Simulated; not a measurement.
BSiNH$_{7}$F: molecular dynamics (part 1 of 5)

BSiNH$_{7}$F, computed with RKS PBE-D4/6-31G*.

It belongs to a series of runs on one base structure; here: dynamics from the highest image of the converged band. Figures and captions count atoms from 1; the log counts them from 0 in places.

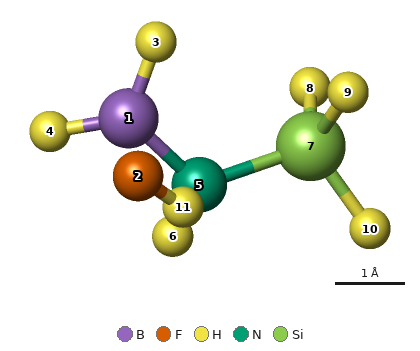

The starting structure (ball-and-stick view, seen at a tilt; atoms are numbered from 1 in the order of the input).

**Input file**
```yaml
crystal:
  periodic: [false, false, false]
  atoms:
    - { symbol: B, position_ang: [0.132703, -0.598134, -0.051093] }
    - { symbol: F, position_ang: [-0.647916, 0.687865, 0.965888] }
    - { symbol: H, position_ang: [1.264489, -0.199761, -0.167007] }
    - { symbol: H, position_ang: [-0.594271, -0.691574, -1.0059] }
    - { symbol: "N", position_ang: [-0.109089, -1.583128, 1.078562] }
    - { symbol: H, position_ang: [-0.897914, -2.219532, 0.927591] }
    - { symbol: Si, position_ang: [1.248463, -2.25593, 2.005868] }
    - { symbol: H, position_ang: [2.075762, -3.219544, 1.206664] }
    - { symbol: H, position_ang: [2.098629, -1.109969, 2.449332] }
    - { symbol: H, position_ang: [0.696874, -2.983433, 3.196712] }
    - { symbol: H, position_ang: [-0.634429, -0.217762, 1.500984] }
basis:
  gaussian: { orbitals: "6-31G*" }
hamiltonian:
  xc: pbe
  dispersion: d4
md:
  timestep: 0.5
  n_steps: 200
  ensemble: nve
  temperature: 300.0
  initial_velocities: maxwell_boltzmann
  seed: 2673
```

Run on 1 thread of Arm Neoverse V1, 24 GiB of memory available, shared host.

Launched with:
```bash
dft run input.yaml --threads 1 --pin off --max-ram 2048MiB --backend cpu --events-out ev --progress --plain --runs-dir out
```

**The program's output**
```
Engine: dft, aarch64-unknown-linux-gnu
Functional definition: PBE
  parameter kappa = 0.804
  parameter beta = 0.06672455060314922
  exchange = pbe_x(kappa = kappa, mu = beta*pi^2/3)
  correlation = pbe_c(beta = beta)
975 factors; their error is unknown
mean field evaluation 1: about -12858.3271 eV, gradient 5.6e1 eV
mean field evaluation 2: about -12841.6482 eV, gradient 9.8e1 eV
mean field evaluation 4: about -12864.5695 eV, gradient 9.0e0 eV
mean field evaluation 8: about -12864.6247 eV, gradient 2.1e-1 eV
mean field evaluation 16: about -12864.6248 eV, gradient 1.3e-5 eV
mean field -12864.62483539 eV, -472.7662427446 hartree, gradient 1.3e-5 eV, S^2 0.000000; 0 other end points of the search recorded, 0 dependent functions left out
the calculation of the forces begins
reference -12864.62486828 eV, -472.7662439533 hartree; 21, 21 occupied and 57, 57 virtual orbitals, 975 factors
md step     0: t =     0.00 fs  T =   300.0 K  F+E_penalty+E_count = -12864.81234009 eV  E_kin = 0.349002 eV  conserved = -12864.46333809 eV  (25 SCF iters)
these checks for a lower state are left out or cut short: starts, cluster_reference, orbital_swaps, neighbouring_geometries, increment
975 factors; their error is unknown
mean field -12864.61878677 eV, -472.7660204619 hartree, gradient 1.4e-5 eV, S^2 0.000000; 0 other end points of the search recorded, 0 dependent functions left out
the calculation of the forces begins
reference -12864.61881971 eV, -472.7660216726 hartree; 21, 21 occupied and 57, 57 virtual orbitals, 975 factors
md step     1: t =     0.50 fs  T =   294.9 K  F+E_penalty+E_count = -12864.80628202 eV  E_kin = 0.343014 eV  conserved = -12864.46326815 eV  (29 SCF iters, 3 dispersion substeps)
[... from here on the SCF iterations and repeated set-up lines of each step are left out, up to the last step ...]
md step     2: t =     1.00 fs  T =   280.8 K  F+E_penalty+E_count = -12864.78967042 eV  E_kin = 0.326625 eV  conserved = -12864.46304555 eV  (29 SCF iters, 3 dispersion substeps)
md step     3: t =     1.50 fs  T =   260.7 K  F+E_penalty+E_count = -12864.76603961 eV  E_kin = 0.303300 eV  conserved = -12864.46273912 eV  (29 SCF iters, 3 dispersion substeps)
md step     4: t =     2.00 fs  T =   238.7 K  F+E_penalty+E_count = -12864.74019646 eV  E_kin = 0.277736 eV  conserved = -12864.46246044 eV  (29 SCF iters, 3 dispersion substeps)
md step     5: t =     2.50 fs  T =   218.5 K  F+E_penalty+E_count = -12864.71650699 eV  E_kin = 0.254200 eV  conserved = -12864.46230723 eV  (29 SCF iters, 3 dispersion substeps)
md step     6: t =     3.00 fs  T =   202.1 K  F+E_penalty+E_count = -12864.69740918 eV  E_kin = 0.235101 eV  conserved = -12864.46230787 eV  (30 SCF iters, 3 dispersion substeps)
md step     7: t =     3.50 fs  T =   189.6 K  F+E_penalty+E_count = -12864.68296730 eV  E_kin = 0.220555 eV  conserved = -12864.46241251 eV  (30 SCF iters, 3 dispersion substeps)
md step     8: t =     4.00 fs  T =   179.7 K  F+E_penalty+E_count = -12864.67160225 eV  E_kin = 0.209066 eV  conserved = -12864.46253607 eV  (30 SCF iters, 3 dispersion substeps)
md step     9: t =     4.50 fs  T =   170.9 K  F+E_penalty+E_count = -12864.66137613 eV  E_kin = 0.198763 eV  conserved = -12864.46261277 eV  (30 SCF iters, 3 dispersion substeps)
md step    10: t =     5.00 fs  T =   161.9 K  F+E_penalty+E_count = -12864.65102141 eV  E_kin = 0.188399 eV  conserved = -12864.46262207 eV  (30 SCF iters, 3 dispersion substeps)
md step    11: t =     5.50 fs  T =   152.8 K  F+E_penalty+E_count = -12864.64029801 eV  E_kin = 0.177716 eV  conserved = -12864.46258166 eV  (30 SCF iters, 3 dispersion substeps)
md step    12: t =     6.00 fs  T =   143.8 K  F+E_penalty+E_count = -12864.62975600 eV  E_kin = 0.167230 eV  conserved = -12864.46252565 eV  (30 SCF iters, 3 dispersion substeps)
md step    13: t =     6.50 fs  T =   135.6 K  F+E_penalty+E_count = -12864.62021943 eV  E_kin = 0.157733 eV  conserved = -12864.46248626 eV  (30 SCF iters, 3 dispersion substeps)
md step    14: t =     7.00 fs  T =   128.8 K  F+E_penalty+E_count = -12864.61227949 eV  E_kin = 0.149795 eV  conserved = -12864.46248401 eV  (31 SCF iters, 3 dispersion substeps)
md step    15: t =     7.50 fs  T =   123.3 K  F+E_penalty+E_count = -12864.60596236 eV  E_kin = 0.143438 eV  conserved = -12864.46252461 eV  (30 SCF iters, 3 dispersion substeps)
md step    16: t =     8.00 fs  T =   118.7 K  F+E_penalty+E_count = -12864.60063537 eV  E_kin = 0.138037 eV  conserved = -12864.46259830 eV  (26 SCF iters, 3 dispersion substeps)
md step    17: t =     8.50 fs  T =   113.9 K  F+E_penalty+E_count = -12864.59516647 eV  E_kin = 0.132486 eV  conserved = -12864.46268014 eV  (30 SCF iters, 3 dispersion substeps)
md step    18: t =     9.00 fs  T =   108.0 K  F+E_penalty+E_count = -12864.58832511 eV  E_kin = 0.125592 eV  conserved = -12864.46273325 eV  (30 SCF iters, 3 dispersion substeps)
md step    19: t =     9.50 fs  T =   100.3 K  F+E_penalty+E_count = -12864.57936626 eV  E_kin = 0.116649 eV  conserved = -12864.46271762 eV  (30 SCF iters, 3 dispersion substeps)
md step    20: t =    10.00 fs  T =    91.2 K  F+E_penalty+E_count = -12864.56864728 eV  E_kin = 0.106040 eV  conserved = -12864.46260682 eV  (30 SCF iters, 3 dispersion substeps)
md step    21: t =    10.50 fs  T =    82.2 K  F+E_penalty+E_count = -12864.55800712 eV  E_kin = 0.095596 eV  conserved = -12864.46241120 eV  (30 SCF iters, 3 dispersion substeps)
md step    22: t =    11.00 fs  T =    76.0 K  F+E_penalty+E_count = -12864.55056600 eV  E_kin = 0.088375 eV  conserved = -12864.46219132 eV  (30 SCF iters, 3 dispersion substeps)
md step    23: t =    11.50 fs  T =    75.4 K  F+E_penalty+E_count = -12864.54975327 eV  E_kin = 0.087707 eV  conserved = -12864.46204656 eV  (30 SCF iters, 3 dispersion substeps)
md step    24: t =    12.00 fs  T =    82.3 K  F+E_penalty+E_count = -12864.55778750 eV  E_kin = 0.095722 eV  conserved = -12864.46206529 eV  (30 SCF iters, 3 dispersion substeps)
md step    25: t =    12.50 fs  T =    96.3 K  F+E_penalty+E_count = -12864.57435207 eV  E_kin = 0.112085 eV  conserved = -12864.46226668 eV  (30 SCF iters, 3 dispersion substeps)
md step    26: t =    13.00 fs  T =   115.0 K  F+E_penalty+E_count = -12864.59631840 eV  E_kin = 0.133738 eV  conserved = -12864.46258005 eV  (30 SCF iters, 3 dispersion substeps)
md step    27: t =    13.50 fs  T =   134.0 K  F+E_penalty+E_count = -12864.61881161 eV  E_kin = 0.155927 eV  conserved = -12864.46288437 eV  (30 SCF iters, 3 dispersion substeps)
md step    28: t =    14.00 fs  T =   149.6 K  F+E_penalty+E_count = -12864.63705174 eV  E_kin = 0.173978 eV  conserved = -12864.46307396 eV  (30 SCF iters, 3 dispersion substeps)
md step    29: t =    14.50 fs  T =   158.9 K  F+E_penalty+E_count = -12864.64798616 eV  E_kin = 0.184881 eV  conserved = -12864.46310488 eV  (30 SCF iters, 3 dispersion substeps)
md step    30: t =    15.00 fs  T =   161.6 K  F+E_penalty+E_count = -12864.65100938 eV  E_kin = 0.188012 eV  conserved = -12864.46299776 eV  (30 SCF iters, 3 dispersion substeps)
md step    31: t =    15.50 fs  T =   158.9 K  F+E_penalty+E_count = -12864.64769311 eV  E_kin = 0.184881 eV  conserved = -12864.46281184 eV  (30 SCF iters, 3 dispersion substeps)
md step    32: t =    16.00 fs  T =   153.2 K  F+E_penalty+E_count = -12864.64089565 eV  E_kin = 0.178282 eV  conserved = -12864.46261383 eV  (30 SCF iters, 3 dispersion substeps)
md step    33: t =    16.50 fs  T =   147.2 K  F+E_penalty+E_count = -12864.63371921 eV  E_kin = 0.171262 eV  conserved = -12864.46245724 eV  (30 SCF iters, 3 dispersion substeps)
md step    34: t =    17.00 fs  T =   142.9 K  F+E_penalty+E_count = -12864.62865079 eV  E_kin = 0.166277 eV  conserved = -12864.46237362 eV  (26 SCF iters, 3 dispersion substeps)
md step    35: t =    17.50 fs  T =   141.6 K  F+E_penalty+E_count = -12864.62704299 eV  E_kin = 0.164671 eV  conserved = -12864.46237173 eV  (29 SCF iters, 3 dispersion substeps)
md step    36: t =    18.00 fs  T =   143.1 K  F+E_penalty+E_count = -12864.62896159 eV  E_kin = 0.166522 eV  conserved = -12864.46243999 eV  (29 SCF iters, 3 dispersion substeps)
md step    37: t =    18.50 fs  T =   146.8 K  F+E_penalty+E_count = -12864.63336892 eV  E_kin = 0.170820 eV  conserved = -12864.46254929 eV  (29 SCF iters, 3 dispersion substeps)
md step    38: t =    19.00 fs  T =   151.2 K  F+E_penalty+E_count = -12864.63859387 eV  E_kin = 0.175937 eV  conserved = -12864.46265706 eV  (29 SCF iters, 3 dispersion substeps)
md step    39: t =    19.50 fs  T =   155.0 K  F+E_penalty+E_count = -12864.64301020 eV  E_kin = 0.180294 eV  conserved = -12864.46271657 eV  (29 SCF iters, 3 dispersion substeps)
md step    40: t =    20.00 fs  T =   157.4 K  F+E_penalty+E_count = -12864.64575844 eV  E_kin = 0.183063 eV  conserved = -12864.46269545 eV  (29 SCF iters, 3 dispersion substeps)
md step    41: t =    20.50 fs  T =   158.7 K  F+E_penalty+E_count = -12864.64721976 eV  E_kin = 0.184621 eV  conserved = -12864.46259873 eV  (29 SCF iters, 3 dispersion substeps)
md step    42: t =    21.00 fs  T =   160.2 K  F+E_penalty+E_count = -12864.64890289 eV  E_kin = 0.186423 eV  conserved = -12864.46247957 eV  (29 SCF iters, 3 dispersion substeps)
md step    43: t =    21.50 fs  T =   163.5 K  F+E_penalty+E_count = -12864.65260953 eV  E_kin = 0.190191 eV  conserved = -12864.46241877 eV  (29 SCF iters, 3 dispersion substeps)
md step    44: t =    22.00 fs  T =   169.1 K  F+E_penalty+E_count = -12864.65921502 eV  E_kin = 0.196741 eV  conserved = -12864.46247412 eV  (29 SCF iters, 3 dispersion substeps)
md step    45: t =    22.50 fs  T =   176.4 K  F+E_penalty+E_count = -12864.66781814 eV  E_kin = 0.205182 eV  conserved = -12864.46263578 eV  (30 SCF iters, 3 dispersion substeps)
md step    46: t =    23.00 fs  T =   183.2 K  F+E_penalty+E_count = -12864.67590535 eV  E_kin = 0.213077 eV  conserved = -12864.46282802 eV  (30 SCF iters, 3 dispersion substeps)
md step    47: t =    23.50 fs  T =   187.0 K  F+E_penalty+E_count = -12864.68049821 eV  E_kin = 0.217541 eV  conserved = -12864.46295700 eV  (31 SCF iters, 3 dispersion substeps)
md step    48: t =    24.00 fs  T =   186.2 K  F+E_penalty+E_count = -12864.67958270 eV  E_kin = 0.216619 eV  conserved = -12864.46296410 eV  (30 SCF iters, 3 dispersion substeps)
md step    49: t =    24.50 fs  T =   180.7 K  F+E_penalty+E_count = -12864.67302594 eV  E_kin = 0.210178 eV  conserved = -12864.46284792 eV  (31 SCF iters, 3 dispersion substeps)
md step    50: t =    25.00 fs  T =   171.9 K  F+E_penalty+E_count = -12864.66262861 eV  E_kin = 0.199976 eV  conserved = -12864.46265224 eV  (31 SCF iters, 3 dispersion substeps)
md step    51: t =    25.50 fs  T =   162.5 K  F+E_penalty+E_count = -12864.65146675 eV  E_kin = 0.189027 eV  conserved = -12864.46243935 eV  (31 SCF iters, 3 dispersion substeps)
md step    52: t =    26.00 fs  T =   155.3 K  F+E_penalty+E_count = -12864.64291439 eV  E_kin = 0.180646 eV  conserved = -12864.46226800 eV  (26 SCF iters, 3 dispersion substeps)
md step    53: t =    26.50 fs  T =   152.6 K  F+E_penalty+E_count = -12864.63970237 eV  E_kin = 0.177522 eV  conserved = -12864.46218026 eV  (31 SCF iters, 3 dispersion substeps)
md step    54: t =    27.00 fs  T =   155.6 K  F+E_penalty+E_count = -12864.64323529 eV  E_kin = 0.181040 eV  conserved = -12864.46219565 eV  (31 SCF iters, 3 dispersion substeps)
md step    55: t =    27.50 fs  T =   164.1 K  F+E_penalty+E_count = -12864.65326738 eV  E_kin = 0.190958 eV  conserved = -12864.46230981 eV  (30 SCF iters, 3 dispersion substeps)
md step    56: t =    28.00 fs  T =   176.6 K  F+E_penalty+E_count = -12864.66796568 eV  E_kin = 0.205471 eV  conserved = -12864.46249501 eV  (30 SCF iters, 3 dispersion substeps)
md step    57: t =    28.50 fs  T =   190.5 K  F+E_penalty+E_count = -12864.68435149 eV  E_kin = 0.221647 eV  conserved = -12864.46270400 eV  (30 SCF iters, 3 dispersion substeps)
md step    58: t =    29.00 fs  T =   203.0 K  F+E_penalty+E_count = -12864.69906211 eV  E_kin = 0.236186 eV  conserved = -12864.46287649 eV  (31 SCF iters, 3 dispersion substeps)
md step    59: t =    29.50 fs  T =   211.8 K  F+E_penalty+E_count = -12864.70929610 eV  E_kin = 0.246338 eV  conserved = -12864.46295773 eV  (31 SCF iters, 3 dispersion substeps)
md step    60: t =    30.00 fs  T =   215.5 K  F+E_penalty+E_count = -12864.71365879 eV  E_kin = 0.250736 eV  conserved = -12864.46292316 eV  (30 SCF iters, 3 dispersion substeps)
md step    61: t =    30.50 fs  T =   214.7 K  F+E_penalty+E_count = -12864.71253069 eV  E_kin = 0.249732 eV  conserved = -12864.46279882 eV  (30 SCF iters, 3 dispersion substeps)
md step    62: t =    31.00 fs  T =   210.6 K  F+E_penalty+E_count = -12864.70767225 eV  E_kin = 0.245017 eV  conserved = -12864.46265563 eV  (30 SCF iters, 3 dispersion substeps)
md step    63: t =    31.50 fs  T =   205.1 K  F+E_penalty+E_count = -12864.70116864 eV  E_kin = 0.238599 eV  conserved = -12864.46257000 eV  (29 SCF iters, 3 dispersion substeps)
md step    64: t =    32.00 fs  T =   199.2 K  F+E_penalty+E_count = -12864.69430430 eV  E_kin = 0.231731 eV  conserved = -12864.46257327 eV  (30 SCF iters, 3 dispersion substeps)
md step    65: t =    32.50 fs  T =   192.9 K  F+E_penalty+E_count = -12864.68709566 eV  E_kin = 0.224463 eV  conserved = -12864.46263302 eV  (29 SCF iters, 3 dispersion substeps)
md step    66: t =    33.00 fs  T =   185.7 K  F+E_penalty+E_count = -12864.67875128 eV  E_kin = 0.216069 eV  conserved = -12864.46268263 eV  (30 SCF iters, 3 dispersion substeps)
md step    67: t =    33.50 fs  T =   177.1 K  F+E_penalty+E_count = -12864.66864082 eV  E_kin = 0.205970 eV  conserved = -12864.46267060 eV  (30 SCF iters, 3 dispersion substeps)
md step    68: t =    34.00 fs  T =   167.2 K  F+E_penalty+E_count = -12864.65705862 eV  E_kin = 0.194469 eV  conserved = -12864.46258934 eV  (30 SCF iters, 3 dispersion substeps)
md step    69: t =    34.50 fs  T =   157.2 K  F+E_penalty+E_count = -12864.64534465 eV  E_kin = 0.182874 eV  conserved = -12864.46247057 eV  (30 SCF iters, 3 dispersion substeps)
md step    70: t =    35.00 fs  T =   148.8 K  F+E_penalty+E_count = -12864.63540938 eV  E_kin = 0.173047 eV  conserved = -12864.46236203 eV  (27 SCF iters, 3 dispersion substeps)
md step    71: t =    35.50 fs  T =   143.3 K  F+E_penalty+E_count = -12864.62899669 eV  E_kin = 0.166691 eV  conserved = -12864.46230583 eV  (30 SCF iters, 3 dispersion substeps)
md step    72: t =    36.00 fs  T =   141.6 K  F+E_penalty+E_count = -12864.62702162 eV  E_kin = 0.164696 eV  conserved = -12864.46232607 eV  (30 SCF iters, 3 dispersion substeps)
md step    73: t =    36.50 fs  T =   143.3 K  F+E_penalty+E_count = -12864.62918067 eV  E_kin = 0.166755 eV  conserved = -12864.46242591 eV  (30 SCF iters, 3 dispersion substeps)
md step    74: t =    37.00 fs  T =   147.3 K  F+E_penalty+E_count = -12864.63389586 eV  E_kin = 0.171307 eV  conserved = -12864.46258912 eV  (30 SCF iters, 3 dispersion substeps)
md step    75: t =    37.50 fs  T =   151.1 K  F+E_penalty+E_count = -12864.63858135 eV  E_kin = 0.175800 eV  conserved = -12864.46278143 eV  (30 SCF iters, 3 dispersion substeps)
md step    76: t =    38.00 fs  T =   152.4 K  F+E_penalty+E_count = -12864.64020346 eV  E_kin = 0.177250 eV  conserved = -12864.46295365 eV  (31 SCF iters, 3 dispersion substeps)
md step    77: t =    38.50 fs  T =   148.7 K  F+E_penalty+E_count = -12864.63608048 eV  E_kin = 0.173033 eV  conserved = -12864.46304773 eV  (31 SCF iters, 3 dispersion substeps)
md step    78: t =    39.00 fs  T =   139.1 K  F+E_penalty+E_count = -12864.62480386 eV  E_kin = 0.161792 eV  conserved = -12864.46301202 eV  (31 SCF iters, 3 dispersion substeps)
md step    79: t =    39.50 fs  T =   124.0 K  F+E_penalty+E_count = -12864.60702834 eV  E_kin = 0.144202 eV  conserved = -12864.46282638 eV  (31 SCF iters, 3 dispersion substeps)
md step    80: t =    40.00 fs  T =   105.9 K  F+E_penalty+E_count = -12864.58574145 eV  E_kin = 0.123213 eV  conserved = -12864.46252809 eV  (31 SCF iters, 3 dispersion substeps)
md step    81: t =    40.50 fs  T =    88.9 K  F+E_penalty+E_count = -12864.56564136 eV  E_kin = 0.103426 eV  conserved = -12864.46221575 eV  (30 SCF iters, 3 dispersion substeps)
md step    82: t =    41.00 fs  T =    77.0 K  F+E_penalty+E_count = -12864.55159790 eV  E_kin = 0.089586 eV  conserved = -12864.46201196 eV  (31 SCF iters, 3 dispersion substeps)
md step    83: t =    41.50 fs  T =    72.9 K  F+E_penalty+E_count = -12864.54677724 eV  E_kin = 0.084779 eV  conserved = -12864.46199786 eV  (30 SCF iters, 3 dispersion substeps)
md step    84: t =    42.00 fs  T =    76.7 K  F+E_penalty+E_count = -12864.55141268 eV  E_kin = 0.089248 eV  conserved = -12864.46216478 eV  (30 SCF iters, 3 dispersion substeps)
md step    85: t =    42.50 fs  T =    86.4 K  F+E_penalty+E_count = -12864.56292583 eV  E_kin = 0.100501 eV  conserved = -12864.46242450 eV  (31 SCF iters, 3 dispersion substeps)
md step    86: t =    43.00 fs  T =    98.5 K  F+E_penalty+E_count = -12864.57725057 eV  E_kin = 0.114583 eV  conserved = -12864.46266717 eV  (31 SCF iters, 3 dispersion substeps)
md step    87: t =    43.50 fs  T =   109.8 K  F+E_penalty+E_count = -12864.59051615 eV  E_kin = 0.127698 eV  conserved = -12864.46281795 eV  (30 SCF iters, 3 dispersion substeps)
md step    88: t =    44.00 fs  T =   118.1 K  F+E_penalty+E_count = -12864.60024152 eV  E_kin = 0.137386 eV  conserved = -12864.46285592 eV  (26 SCF iters, 3 dispersion substeps)
md step    89: t =    44.50 fs  T =   122.8 K  F+E_penalty+E_count = -12864.60570746 eV  E_kin = 0.142905 eV  conserved = -12864.46280262 eV  (30 SCF iters, 3 dispersion substeps)
md step    90: t =    45.00 fs  T =   124.6 K  F+E_penalty+E_count = -12864.60765641 eV  E_kin = 0.144958 eV  conserved = -12864.46269890 eV  (30 SCF iters, 3 dispersion substeps)
md step    91: t =    45.50 fs  T =   124.7 K  F+E_penalty+E_count = -12864.60766423 eV  E_kin = 0.145078 eV  conserved = -12864.46258649 eV  (31 SCF iters, 3 dispersion substeps)
md step    92: t =    46.00 fs  T =   124.6 K  F+E_penalty+E_count = -12864.60747533 eV  E_kin = 0.144977 eV  conserved = -12864.46249820 eV  (30 SCF iters, 3 dispersion substeps)
md step    93: t =    46.50 fs  T =   125.5 K  F+E_penalty+E_count = -12864.60846988 eV  E_kin = 0.146016 eV  conserved = -12864.46245369 eV  (30 SCF iters, 3 dispersion substeps)
md step    94: t =    47.00 fs  T =   128.0 K  F+E_penalty+E_count = -12864.61134191 eV  E_kin = 0.148884 eV  conserved = -12864.46245751 eV  (31 SCF iters, 3 dispersion substeps)
md step    95: t =    47.50 fs  T =   132.0 K  F+E_penalty+E_count = -12864.61602703 eV  E_kin = 0.153529 eV  conserved = -12864.46249761 eV  (31 SCF iters, 3 dispersion substeps)
md step    96: t =    48.00 fs  T =   137.0 K  F+E_penalty+E_count = -12864.62189816 eV  E_kin = 0.159352 eV  conserved = -12864.46254605 eV  (30 SCF iters, 3 dispersion substeps)
md step    97: t =    48.50 fs  T =   142.4 K  F+E_penalty+E_count = -12864.62820424 eV  E_kin = 0.165637 eV  conserved = -12864.46256697 eV  (31 SCF iters, 3 dispersion substeps)
md step    98: t =    49.00 fs  T =   147.9 K  F+E_penalty+E_count = -12864.63462398 eV  E_kin = 0.172092 eV  conserved = -12864.46253225 eV  (31 SCF iters, 3 dispersion substeps)
md step    99: t =    49.50 fs  T =   154.1 K  F+E_penalty+E_count = -12864.64167811 eV  E_kin = 0.179234 eV  conserved = -12864.46244377 eV  (31 SCF iters, 3 dispersion substeps)
md step   100: t =    50.00 fs  T =   161.9 K  F+E_penalty+E_count = -12864.65067405 eV  E_kin = 0.188328 eV  conserved = -12864.46234646 eV  (31 SCF iters, 3 dispersion substeps)
md step   101: t =    50.50 fs  T =   172.5 K  F+E_penalty+E_count = -12864.66301530 eV  E_kin = 0.200702 eV  conserved = -12864.46231315 eV  (30 SCF iters, 3 dispersion substeps)
md step   102: t =    51.00 fs  T =   186.3 K  F+E_penalty+E_count = -12864.67912312 eV  E_kin = 0.216723 eV  conserved = -12864.46239967 eV  (29 SCF iters, 3 dispersion substeps)
md step   103: t =    51.50 fs  T =   202.0 K  F+E_penalty+E_count = -12864.69762994 eV  E_kin = 0.235029 eV  conserved = -12864.46260102 eV  (29 SCF iters, 3 dispersion substeps)
```

Cost: the PBE-D4/6-31G* dynamics run behind this (11 atoms in its input) took 9 min (wall time) on one thread of Arm Neoverse V1. The machine was shared, and the program was a development build.
